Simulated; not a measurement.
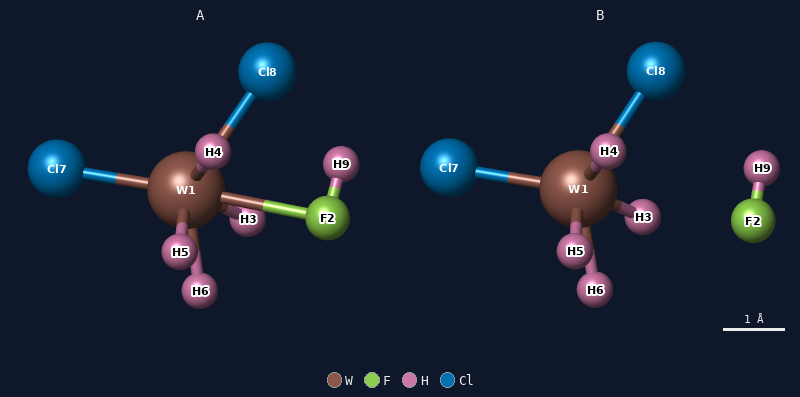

Two geometries of WH5Cl2F, drawn at one scale. One is the start of a relaxation, the other its converged end. A ball-and-stick model, seen from a free direction.

Level of theory: RKS PBE/def2-SVP. Set-up: no spin polarisation; force threshold 0.03 eV/Å; at most 50 steps.

Q: Which one is relaxed?

A: Structure A is the relaxed one. The run was meant to prepare an end point of a later path (reaction) calculation, from a guessed geometry; whether the relaxed structure still is that end point isn't judged here. After 7 geometry steps the energy has fallen by 4.63 kcal/mol. Largest force component: 0.35 eV/Å at the start, 0.018 eV/Å at the end. The atom that moves furthest after the best rigid fit is F2 (0.44 Å). Largest moves by element: F 0.44 Å, H 0.36 Å, Cl 0.19 Å, W 0.13 Å. Near-neighbour distances that change, for instance: W1–F2 3.039 → 2.468 Å, W1–H9 3.079 → 2.615 Å, W1–Cl8 2.387 → 2.422 Å, F2–H9 0.935 → 0.964 Å. New bonds form, among them: W1–F2 (3.04 → 2.47 Å). Bond angles that change, for instance: H3–W1–H4 123.6° → 127.5°.

Limits of the set-up: the start holds two separate molecules, 2.6 Å apart at their closest, whose relative position is a soft coordinate and is computed without a dispersion correction.

Run time: the PBE/def2-SVP relaxation behind this (9 atoms in its input) took 36 s (wall time) on 2 threads of Arm Neoverse N1, with a peak memory of 0.15 GiB. Launch command: `dft run input.yaml --threads 2 --pin off --max-ram 3072MiB --backend cpu --events-out ev --progress --plain --runs-dir out`. The host was shared, so the time is rough. The program was a development build.
